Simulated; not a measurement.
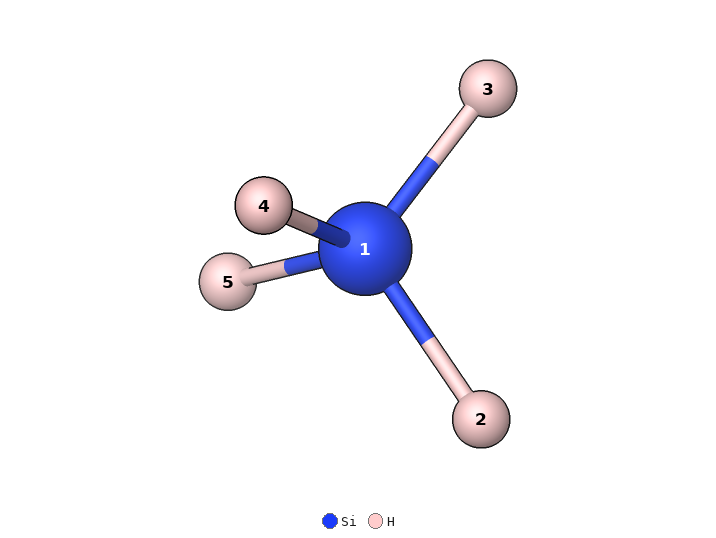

Numbered structure. The geometry was computed by an optimisation with PBE0-D4/def2-TZVP.

Which atoms are bonded, and how long are the bonds?

| bond | length (Å) |
| --- | --- |
| Si1–H2 | 1.485 |
| Si1–H3 | 1.485 |
| Si1–H4 | 1.485 |
| Si1–H5 | 1.485 |

The PBE0-D4/def2-TZVP relaxation behind this (5 atoms in its input) took 0.45 s of wall time on 8 threads of Arm Neoverse V2. The host was shared, so the time is rough. The program was a development build.
